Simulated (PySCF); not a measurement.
Run report: C4H11NSi, geometry relaxation

C4H11NSi, SMILES N[SiH2]C1CCC1, computed with PBE0-D3(BJ)/def2-SVP geometry optimisation, gas phase (PySCF 2.14.0).

It belongs to a series of runs on one base structure; here: constitutional isomer.

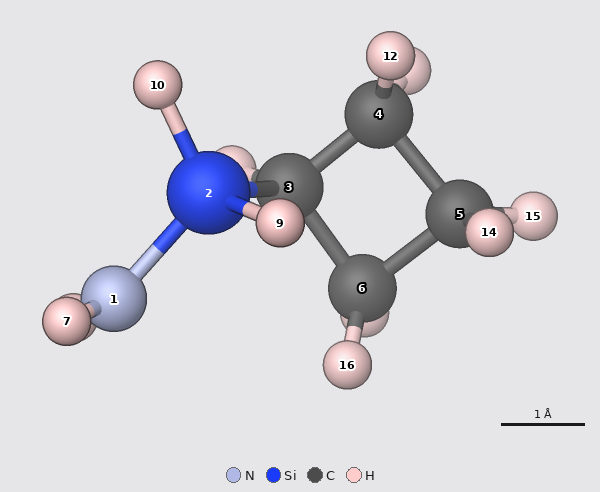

**Figure 1.** The starting structure (ball-and-stick view, seen at a tilt; atoms are numbered from 1 in the order of the input). Bond lengths as drawn: C–C 1.41 to 1.56 Å, C–H 1.06 to 1.19 Å, C–Si 1.94 Å, H–N 0.98 to 1.06 Å, H–Si 1.47 to 1.52 Å and N–Si 1.73 Å.

Key numbers:

```tsv
quantity	value
outcome	converged
total energy	−502.675708 hartree
dipole moment	1.13 D
point group	C1
hardware	1 CPU thread, shared host
wall time	95 s
peak memory	0.61 GiB
```

The input:
```
{"job": {"xc": "PBE0", "basis": "def2-SVP", "d3": "d3bj", "grid": 1, "shake": 0.03, "kind": "geom"}, "charge": 0, "multiplicity": 1}
N      2.545520     0.744790     0.492030
Si     1.363890    -0.504270     0.648300
C     -0.024930    -0.223530    -0.676560
C     -1.112650    -1.083150    -0.446260
C     -1.945290     0.110620     0.111240
C     -0.848370     1.047130    -0.435120
H      3.313050     0.856270     1.089550
H      2.793980     1.135200    -0.461560
H      0.869760    -0.356560     2.081830
H      1.925150    -1.851640     0.483860
H      0.425230    -0.297160    -1.631200
H     -1.081940    -1.939080     0.253230
H     -1.740890    -1.404850    -1.398190
H     -1.994160     0.135350     1.252340
H     -2.961740     0.277570    -0.218210
H     -0.440740     1.835350     0.263790
H     -1.128420     1.541440    -1.368630
```

The first line tells a small driver script what to run in PySCF; the rest is the geometry in Å.

Run as:
```bash
OMP_NUM_THREADS=1 python <driver script> task.json out
```

Log:
```
step   0  E = -502.64579912  max force = 0.128704
step   1  E = -502.67348347  max force = 0.027952
step   2  E = -502.67491648  max force = 0.007637
step   3  E = -502.67517252  max force = 0.002822
step   4  E = -502.67532652  max force = 0.001977
step   5  E = -502.67540961  max force = 0.001233
step   6  E = -502.67553639  max force = 0.002962
step   7  E = -502.67560442  max force = 0.002473
step   8  E = -502.67565726  max force = 0.000642
step   9  E = -502.67568432  max force = 0.000749
step  10  E = -502.67569758  max force = 0.000836
step  11  E = -502.67570779  max force = 0.000352
optimisation converged
```

Trajectory as extended XYZ (Å, eV, eV/Å), 6 of the 12 frames kept, from step=0 to step=11:
```
17
Properties=species:S:1:pos:R:3:forces:R:3 step=0 energy=-13677.68887
N     2.5455    0.7448    0.4920   -0.7453   0.8992  -3.0038
Si    1.3639   -0.5043    0.6483   -0.3406   0.9961  -0.0125
C    -0.0249   -0.2235   -0.6766    4.2631   2.3236   1.3440
C    -1.1126   -1.0832   -0.4463   -6.6182  -2.6148  -0.5952
C    -1.9453    0.1106    0.1112    0.5772   0.2029   2.0615
C    -0.8484    1.0471   -0.4351    0.1089   0.5739   0.6295
H     3.3131    0.8563    1.0896    1.2783   0.1147   1.2165
H     2.7940    1.1352   -0.4616   -0.4959  -0.7843   1.6021
H     0.8698   -0.3566    2.0818   -0.1187  -0.2669  -0.4421
H     1.9251   -1.8516    0.4839    0.0112  -0.6896  -0.0756
H     0.4252   -0.2972   -1.6312    0.9300  -0.0847  -1.4712
H    -1.0819   -1.9391    0.2532    0.3201  -0.1270  -0.3334
H    -1.7409   -1.4048   -1.3982    1.5846   0.1037   1.4464
H    -1.9942    0.1353    1.2523    0.1872  -0.0803  -1.1437
H    -2.9617    0.2776   -0.2182   -0.5667  -0.0753  -0.4335
H    -0.4407    1.8354    0.2638   -0.2563  -0.6419  -0.5484
H    -1.1284    1.5414   -1.3686   -0.1187   0.1507  -0.2407
17
Properties=species:S:1:pos:R:3:forces:R:3 step=2 energy=-13678.48120
N     2.5451    0.7925    0.4670    0.0235   0.0786   0.0501
Si    1.3718   -0.4721    0.6348    0.0280  -0.0170   0.0357
C     0.0281   -0.2173   -0.6562    0.3927   0.1526  -0.0519
C    -1.2154   -1.0935   -0.4361   -0.3769  -0.1573   0.1532
C    -1.9463    0.1298    0.1588    0.0545   0.0578  -0.1328
C    -0.8416    1.0424   -0.4225   -0.1120  -0.0301   0.0595
H     3.3139    0.9189    1.1170   -0.1113  -0.0640   0.0134
H     2.8155    1.1015   -0.4579    0.0216  -0.0235  -0.0967
H     0.7921   -0.3797    2.0132    0.0132  -0.0243   0.0228
H     1.8956   -1.8761    0.4801   -0.0006   0.0195  -0.0042
H     0.5095   -0.2977   -1.6487   -0.1009  -0.0023   0.0116
H    -1.1267   -1.9845    0.2085    0.0763   0.0275   0.0338
H    -1.6763   -1.4313   -1.3745    0.0120   0.0231  -0.1263
H    -1.9528    0.1334    1.2576    0.0373  -0.0428   0.0446
H    -2.9762    0.3087   -0.1863    0.0206   0.0046   0.0031
H    -0.4301    1.8148    0.2452    0.0046   0.0405  -0.0055
H    -1.1484    1.5335   -1.3597    0.0176  -0.0430  -0.0103
17
Properties=species:S:1:pos:R:3:forces:R:3 step=4 energy=-13678.49235
N     2.5387    0.8054    0.4725   -0.0390   0.0532  -0.0065
Si    1.3754   -0.4690    0.6319   -0.0082  -0.0314   0.0058
C     0.0325   -0.2134   -0.6571   -0.0474  -0.0004  -0.0039
C    -1.2278   -1.0934   -0.4341    0.1017  -0.0504  -0.0392
C    -1.9442    0.1326    0.1616   -0.0446   0.0019  -0.0273
C    -0.8487    1.0421   -0.4270    0.0432   0.0036   0.0357
H     3.2856    0.9170    1.1477    0.0036   0.0049   0.0132
H     2.8458    1.0828   -0.4529    0.0346  -0.0322   0.0034
H     0.8012   -0.3924    2.0145    0.0105   0.0002  -0.0010
H     1.9113   -1.8672    0.4739   -0.0015   0.0001  -0.0195
H     0.4908   -0.2958   -1.6584   -0.0070   0.0001   0.0065
H    -1.1199   -1.9812    0.2119   -0.0312   0.0126   0.0001
H    -1.6745   -1.4264   -1.3849    0.0058   0.0245   0.0320
H    -1.9351    0.1260    1.2620    0.0036   0.0037  -0.0077
H    -2.9760    0.3135   -0.1747   -0.0129   0.0116   0.0375
H    -0.4390    1.8294    0.2260   -0.0131   0.0080  -0.0157
H    -1.1589    1.5136   -1.3724    0.0019  -0.0099  -0.0134
17
Properties=species:S:1:pos:R:3:forces:R:3 step=7 energy=-13678.49992
N     2.5182    0.8365    0.5055    0.0012  -0.0268  -0.0172
Si    1.3748   -0.4680    0.6062    0.0025   0.0263   0.0191
C     0.0276   -0.2135   -0.6779   -0.0667  -0.0326   0.0173
C    -1.2294   -1.0951   -0.4366   -0.0168   0.1272   0.0452
C    -1.9333    0.1359    0.1718    0.0316  -0.0144   0.0361
C    -0.8551    1.0402   -0.4542   -0.0188   0.0059  -0.0424
H     3.1962    0.9539    1.2508   -0.0161   0.0087   0.0116
H     2.9568    1.0245   -0.3899    0.0121   0.0035  -0.0094
H     0.7999   -0.4232    1.9885    0.0006  -0.0092   0.0048
H     1.9359   -1.8520    0.4136    0.0031   0.0036  -0.0113
H     0.4688   -0.3016   -1.6850    0.0458  -0.0133  -0.0028
H    -1.1253   -1.9789    0.2137    0.0128  -0.0365  -0.0218
H    -1.6925   -1.4185   -1.3805   -0.0096  -0.0251  -0.0201
H    -1.8762    0.1333    1.2711    0.0092   0.0009  -0.0014
H    -2.9809    0.3200   -0.1104    0.0070  -0.0155  -0.0325
H    -0.4436    1.8530    0.1645    0.0142  -0.0071   0.0123
H    -1.1842    1.4771   -1.4105   -0.0122   0.0045   0.0126
17
Properties=species:S:1:pos:R:3:forces:R:3 step=9 energy=-13678.50209
N     2.5089    0.8418    0.5114    0.0322  -0.0243  -0.0157
Si    1.3704   -0.4684    0.6008   -0.0029   0.0168   0.0094
C     0.0236   -0.2173   -0.6852    0.0086   0.0050  -0.0252
C    -1.2347   -1.0905   -0.4406   -0.0084  -0.0385   0.0067
C    -1.9254    0.1390    0.1794   -0.0034   0.0041   0.0112
C    -0.8542    1.0399   -0.4643    0.0008   0.0040   0.0045
H     3.1484    0.9816    1.2868   -0.0211   0.0062   0.0045
H     2.9978    0.9978   -0.3646   -0.0121   0.0076   0.0065
H     0.7965   -0.4341    1.9839    0.0054  -0.0017   0.0009
H     1.9419   -1.8461    0.3951   -0.0002  -0.0003  -0.0001
H     0.4758   -0.3123   -1.6881    0.0013  -0.0008   0.0080
H    -1.1297   -1.9857    0.1955    0.0032   0.0050  -0.0020
H    -1.7067   -1.4069   -1.3839   -0.0036   0.0162  -0.0034
H    -1.8498    0.1365    1.2774   -0.0049   0.0018   0.0002
H    -2.9762    0.3223   -0.0910    0.0026   0.0003  -0.0043
H    -0.4331    1.8545    0.1462    0.0017  -0.0015  -0.0009
H    -1.1961    1.4713   -1.4183    0.0008   0.0001  -0.0002
17
Properties=species:S:1:pos:R:3:forces:R:3 step=11 energy=-13678.50273
N     2.5063    0.8381    0.5108    0.0096  -0.0125  -0.0088
Si    1.3694   -0.4723    0.6001    0.0003   0.0015   0.0001
C     0.0234   -0.2222   -0.6878    0.0097   0.0020   0.0028
C    -1.2389   -1.0902   -0.4448    0.0043  -0.0181  -0.0081
C    -1.9220    0.1404    0.1821   -0.0024   0.0018  -0.0110
C    -0.8489    1.0382   -0.4637    0.0045  -0.0043   0.0092
H     3.1253    1.0015    1.2974   -0.0062   0.0027   0.0049
H     3.0050    0.9950   -0.3589   -0.0027   0.0060   0.0029
H     0.7987   -0.4381    1.9844   -0.0003   0.0014  -0.0002
H     1.9432   -1.8491    0.3943   -0.0009  -0.0004   0.0004
H     0.4798   -0.3185   -1.6885   -0.0092   0.0037  -0.0025
H    -1.1370   -1.9913    0.1832   -0.0030   0.0062   0.0038
H    -1.7159   -1.3942   -1.3898    0.0028   0.0044   0.0020
H    -1.8454    0.1357    1.2799   -0.0019  -0.0002   0.0002
H    -2.9717    0.3284   -0.0888   -0.0029   0.0028   0.0087
H    -0.4214    1.8496    0.1465   -0.0030   0.0026  -0.0024
H    -1.1925    1.4724   -1.4158    0.0016   0.0005  -0.0021
```

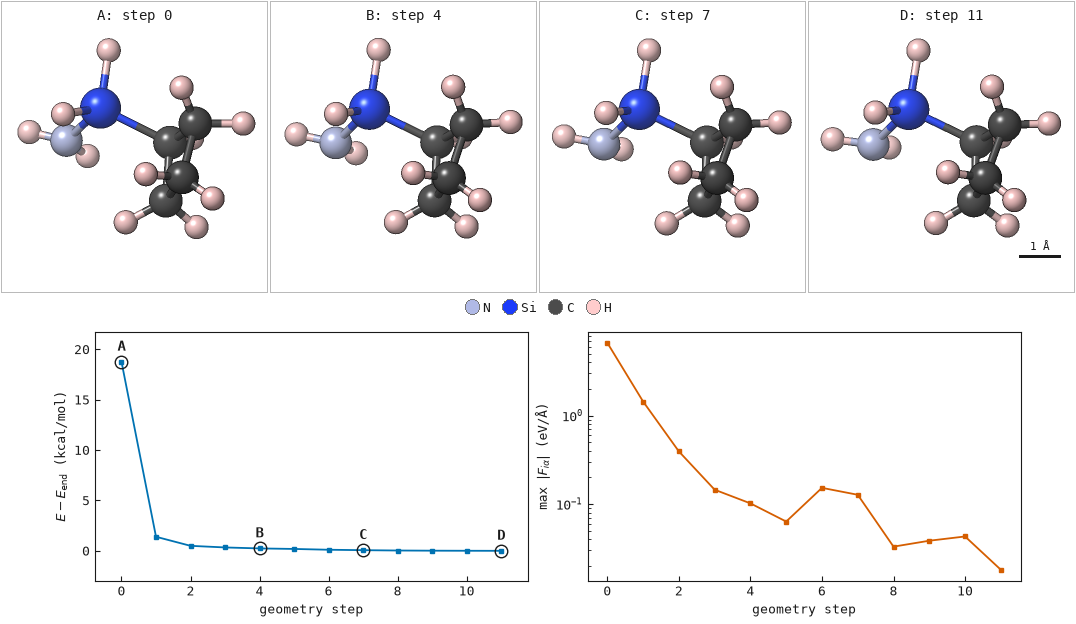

**Figure 2.** Frames of the relaxation (ball-and-stick view, seen at a tilt) above the curves, on which the letters mark them (steps are counted from 0).

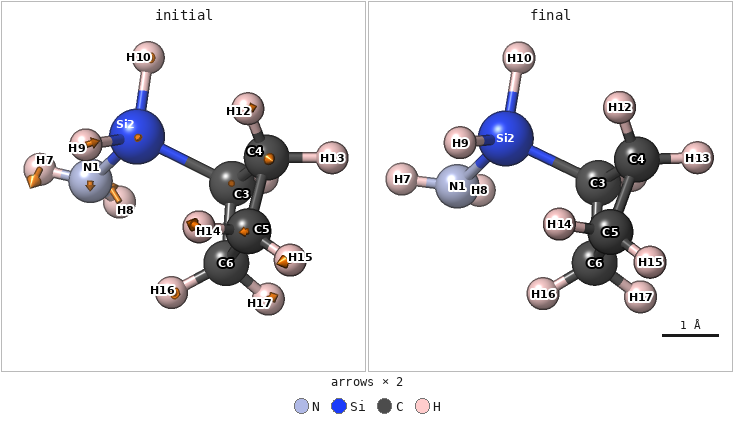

**Figure 3.** Before (left) and after (right) the relaxation, at one scale (ball-and-stick view, seen at a tilt). The orange arrows give the displacements, magnified 2 times. The energy falls by 18.8 kcal/mol in 11 geometry steps. The largest force component goes from 6.6 to 0.018 eV/Å. The largest move after the best rigid fit is that of H7, 0.29 Å. By element the largest moves are H 0.29 Å, C 0.13 Å, N 0.10 Å, Si 0.07 Å. Distances before and after: C3–C4 1.405 → 1.551 Å, C4–H13 1.185 → 1.101 Å, Si2–C3 1.940 → 1.880 Å, C3–H11 1.058 → 1.104 Å. Among the angles that change: C5–C4–H13 102.2° → 112.2°, C3–C4–H12 123.8° → 118.1°, Si2–N1–H7 124.3° → 118.8°. (Atoms are counted from 1 in the order of the input.)

Hardware used: one thread of Arm Neoverse V1. The machine was shared with other jobs.
